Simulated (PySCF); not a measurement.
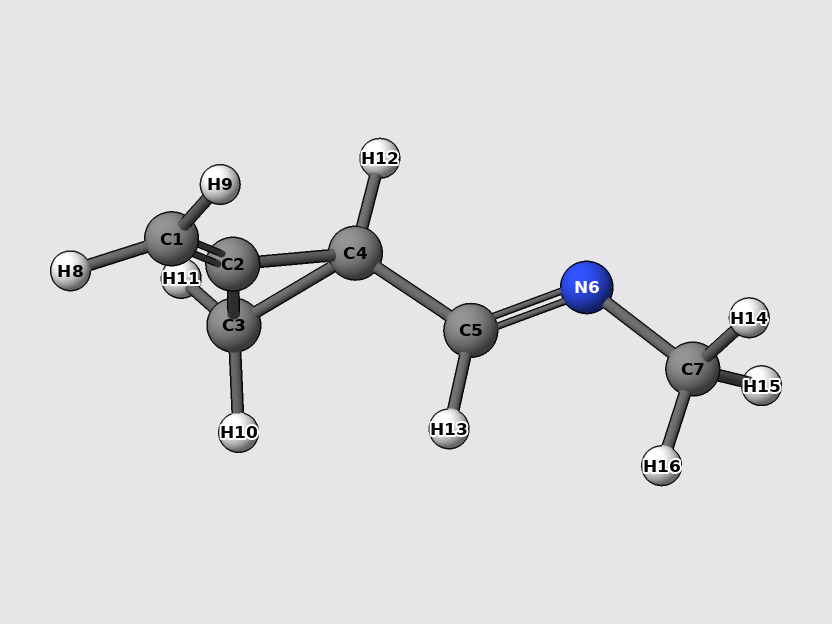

The questions are on isotropic NMR shieldings of the H atoms. The computed structure is the end point of a PBE0-D3(BJ)/def2-SVP optimisation. No frequency run is at hand to confirm it as a minimum. Method: GIAO PBE0/pcSseg-1 NMR shielding, non-relativistic, IEF-PCM chloroform (PySCF 2.14.0).

Which H atom is the most shielded (lowest chemical shift)?

H10 (29.86 ppm).

Which H atom is the least shielded (highest chemical shift)?

H13 (24.49 ppm).

How wide is the range of H shifts?

5.37 ppm.

Give the isotropic NMR shieldings of the H atoms atom by atom.

```json
{"atom": "H8", "σ (ppm)": "25.27"}
{"atom": "H9", "σ (ppm)": "25.25"}
{"atom": "H10", "σ (ppm)": "29.86"}
{"atom": "H11", "σ (ppm)": "29.52"}
{"atom": "H12", "σ (ppm)": "28.97"}
{"atom": "H13", "σ (ppm)": "24.49"}
{"atom": "H14", "σ (ppm)": "27.60"}
{"atom": "H15", "σ (ppm)": "27.58"}
{"atom": "H16", "σ (ppm)": "28.37"}
```

The PBE0/pcSseg-1 NMR shielding run behind this (16 atoms in its input) took 27 s on one thread (processor not recorded).
